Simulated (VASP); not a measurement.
# Band structures of ZrS₂ and HfS₂

ZrS₂ and HfS₂ in single layers of one structure, both calculated in VASP with the PBE functional and spin–orbit coupling. They differ in one element alone, Zr and Hf, which stand in one column of the periodic table. Each panel has its zero at its own valence-band top.

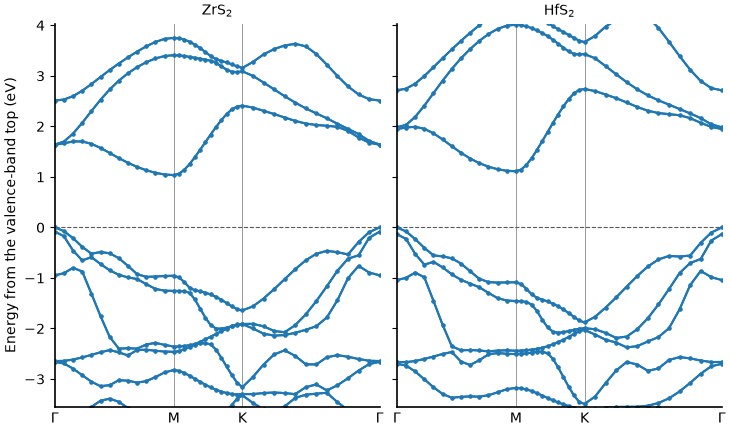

| compound | a (Å) | gap on the path (eV) | kind | valence top | conduction bottom |
| --- | --- | --- | --- | --- | --- |
| ZrS₂ | 3.64 | 1.04 | indirect | Γ | M |
| HfS₂ | 3.60 | 1.11 | indirect | Γ | M |

From ZrS₂ to HfS₂ the gap rises, from 1.04 to 1.11 eV. Both gaps are indirect on this path. Spin–orbit coupling is included.

What the underlying runs cost (VASP, SCF and bands, PBE+D3(BJ), spin-orbit, 3 atoms, cutoff 350 eV), all on 4 MPI ranks of AMD EPYC 7R43 (Zen 3), shared host:

| formula | k-mesh | wall time |
| --- | --- | --- |
| ZrS2 | 9×9×1 | 94 s |
| HfS2 | 12×12×1 | 94 s |
